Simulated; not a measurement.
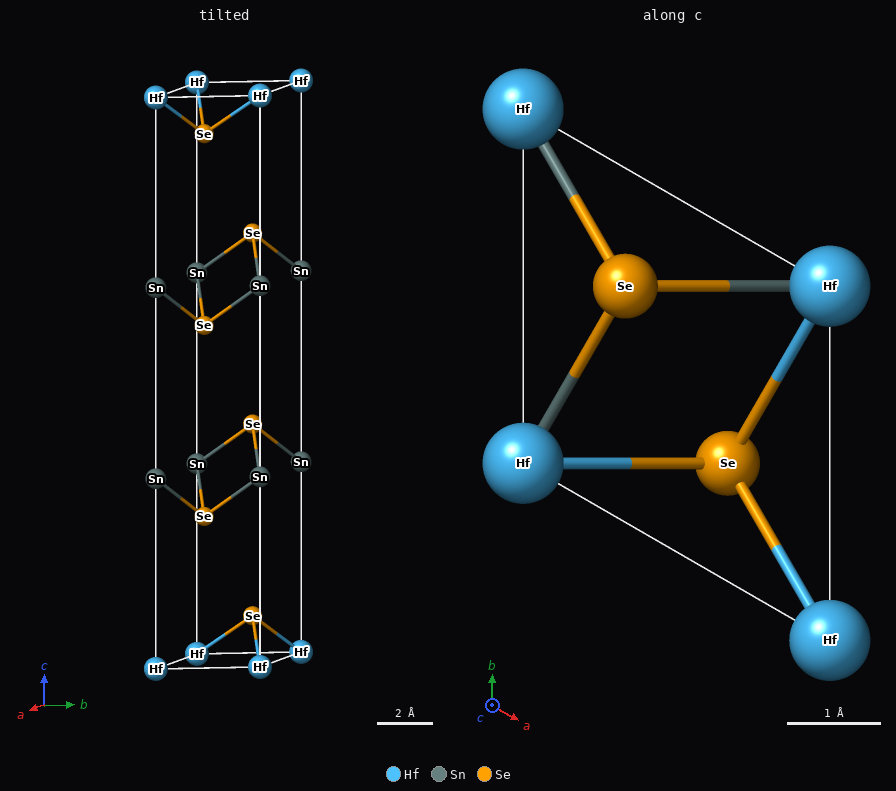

The crystal in a ball-and-stick representation, seen slightly off an axis and along the c axis. Atoms at the boundary of the conventional unit cell (the box) are drawn once for each face, edge or corner they touch.

HfSn2Se6, space group P-3m1 (No. 164), a = 3.838 Å, b = 3.838 Å, c = 21.152 Å, α = 90.00°, β = 90.00°, γ = 120.00°. Its origin is a structure type filled with these elements by a generator (whether the compound takes this form wasn't checked). Earlier steps of the study may have refined or changed the cell and positions. It was the input of a calculation with the program.

This one geometry was computed with an electronic-structure code (DFT, plane waves, PAW) at three levels of theory: PBE, r2SCAN and LDA.

### Which level gives the highest pressure at this volume, and what does that say about its equilibrium volume?

Highest: PBE (0.0 GPa), which points to the largest equilibrium volume. Lowest, with the smallest volume: LDA (-3.9 GPa). Levels within 0.5 GPa of each other can't be told apart.

### How does the band gap change with the level of theory?

LDA: a gap of 0.29 eV, indirect; PBE: a gap of 0.45 eV, indirect; r2SCAN: a gap of 0.74 eV, indirect.

### Collect the results in a table.

| level | cutoff (eV) | k-mesh of the run's cell | gap (eV) | pressure (GPa) |
| --- | --- | --- | --- | --- |
| PBE | 420 | 12×12×2 | 0.45 | 0.0 |
| r2SCAN | 500 | 12×12×2 | 0.74 | -1.6 |
| LDA | 420 | 12×12×2 | 0.29 | -3.9 |

Gaps are taken on the k-mesh, the band path or extra points of each run.

Wall time of the runs with 9 atoms in the input: LDA single point, 5.1 min; PBE single point, 5.5 min; r2SCAN single point, 7.6 min. They ran on one thread of Intel Xeon at 2.7 GHz. Launch command: `dft run input.yaml --threads 1 --pin off --max-ram 2560MiB --backend cpu --events-out ev --progress --plain --runs-dir out`. This isn't a like-for-like benchmark. The hosts were shared, and the program was a development build.
